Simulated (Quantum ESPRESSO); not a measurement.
# Band gap under strain: 2H-MoS₂ monolayer

Runs of 2H-MoS₂ monolayer, by PBE in Quantum ESPRESSO; each point is a run of its own.

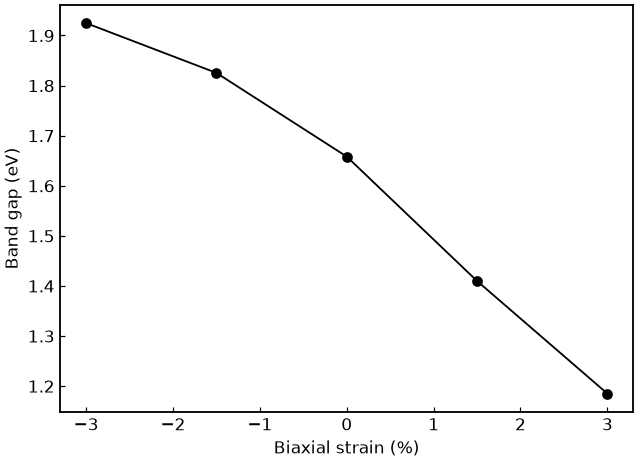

The gap is 1.66 eV in the starting cell, from which the strain counts, 1.92 eV at −3 % and 1.19 eV at +3 %. The gaps are taken between the mesh's k-points, so a finer mesh can make them a little smaller.

| Biaxial strain (%) | Band gap (eV) |
| --- | --- |
| −3 | 1.92 |
| −1.5 | 1.83 |
| 0 | 1.66 |
| 1.5 | 1.41 |
| 3 | 1.19 |

Unless a measurement is named, the values are calculated.

The run (Quantum ESPRESSO, whole script of 5 runs, PBE, MoS2, k-mesh 12×12×1, cutoff 40 Ry) took 6.5 min on 2 MPI ranks of Arm Neoverse N1, shared host.

[This study's Quantum ESPRESSO runs used version 7.5.]
